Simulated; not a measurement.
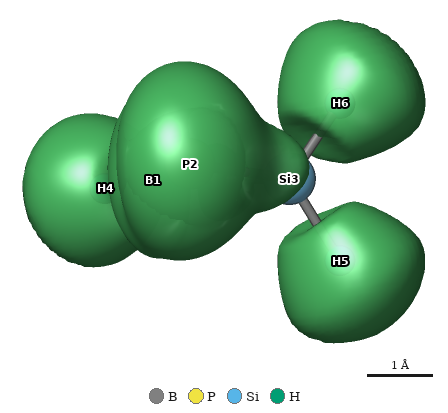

The picture shows: BH$_{3}$PSi (SMILES B1[SiH2][P]1) (doublet). Isosurface of the ELF at 0.75 (green), seen from one side. Only the valence region is drawn (cores and ρ < 0.01 e/Å³ removed).

Geometry: PBE0-D3(BJ)/def2-SVP.

Theory: isolated molecule in a Gaussian basis; Kohn-Sham density functional theory, functional PBE0.

Input

```
crystal:
  periodic: [false, false, false]
  atoms:
    - {symbol: B, position_ang: [-1.323244, 0.519819, 1.683782]}
    - {symbol: P, position_ang: [-1.557030, 0.675222, -0.045915]}
    - {symbol: Si, position_ang: [-1.001812, -1.311367, 0.690443]}
    - {symbol: H, position_ang: [-1.258486, 0.804327, 2.844904]}
    - {symbol: H, position_ang: [0.377138, -1.858260, 0.534796]}
    - {symbol: H, position_ang: [-1.992505, -2.420624, 0.803990]}
basis:
  gaussian:
    orbitals: def2-TZVPD
hamiltonian:
  xc: pbe0
magnetization:
  spin_polarized: true
  initial_magnetization: 1
output: {forces: true, orbitals: {seedname: orbitals}}
```

Launched as:

```sh
dft run input.yaml --threads 1 --pin off --max-ram 2610MiB --events-out events.jsonl --progress --plain --runs-dir runs
```

> Describe the localisation domains.

The ELF exceeds this value in one region between bonded B–Si atoms (shared pairs), three regions around hydrogen nuclei and one region on P in which the atom's valence shell and bonds are merged.

Values along some short contacts:
B–P (1.75 Å): the ELF peaks at about 0.90 between the atoms; localised, covalent bonding. Si–B (2.11 Å): the ELF peaks at about 0.85 between the atoms; a shared electron pair.

Cost: the run behind this (6 atoms in its input) needed 17 s (wall time) on one thread of Intel Xeon at 2.5 GHz (Skylake/Cascade Lake). The host was shared, so the time is rough. The program was a development build.
